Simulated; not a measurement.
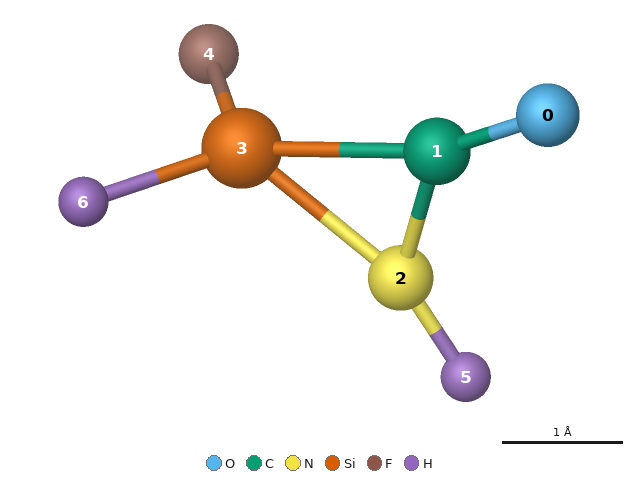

The structure as it stands in the input. Atoms are numbered from 0, in the order of the input.

The calculation was set up as follows.

```yaml
crystal:
  periodic: [false, false, false]
  atoms:
    - {symbol: O, position_ang: [0.141541, -1.847054, 1.342969]}
    - {symbol: C, position_ang: [0.099865, -0.902902, 0.616529]}
    - {symbol: N, position_ang: [-0.300123, 0.412099, 0.736029]}
    - {symbol: Si, position_ang: [0.235371, 0.180974, -0.875533]}
    - {symbol: F, position_ang: [-0.848475, 0.243384, -2.032895]}
    - {symbol: H, position_ang: [-0.668044, 0.906388, 1.540893]}
    - {symbol: H, position_ang: [1.400963, 0.939011, -1.373691]}
basis:
  gaussian: {orbitals: def2-SVP}
hamiltonian: {xc: {name: PBE}}
md: {timestep: 1 fs, n_steps: 30, ensemble: nve, temperature: 1000, initial_velocities: maxwell_boltzmann, seed: 9}
```

Command:

```sh
dft run in.yaml --threads 2 --pin off --events-out ev --progress --plain --max-ram 4352MiB
```

What the program printed (its end):

```
mean field -15182.04705032 eV, -557.9299383382 hartree, gradient 1.8e-5 eV, S^2 0.000000; 1 other end points of the search recorded, 0 dependent functions left out
the calculation of the forces begins
reference -15182.04707849 eV, -557.9299393735 hartree; 23, 23 occupied and 61, 61 virtual orbitals, 933 factors
md step    30: t =    30.00 fs  T =   900.8 K  F+E_penalty+E_count = -15182.04705032 eV  E_kin = 0.582216 eV  conserved = -15181.46483393 eV  (30 SCF iters)
Total energy: -15182.04707849 eV, -557.9299393735 hartree
Atom 0 at     0.105739    -1.842298     1.338038 Å, force    -0.051043    -0.747490     0.186825 eV/Å
Atom 1 at     0.071247    -0.883862     0.619264 Å, force     0.838873    -0.621129     0.091234 eV/Å
Atom 2 at    -0.347436     0.383206     0.703173 Å, force    -0.169301     0.746340     0.332408 eV/Å
Atom 3 at     0.354216     0.204507    -0.914431 Å, force    -0.894761     0.268048    -0.305655 eV/Å
Atom 4 at    -0.926439     0.206358    -1.945844 Å, force     0.343091     0.035652    -0.397099 eV/Å
Atom 5 at    -0.850447     0.729141     1.527621 Å, force    -0.119908     0.436046     0.030867 eV/Å
Atom 6 at     1.308263     1.257555    -1.415102 Å, force     0.053049    -0.117467     0.061421 eV/Å
Dipole moment:     0.134607     0.535689    -0.014511 e Å
```

Self-consistency was reached.

Timing: the run behind this (7 atoms in its input) took 28 s (wall time) on 2 threads of Arm Neoverse V2. The host was shared with other jobs. The program was a development build.
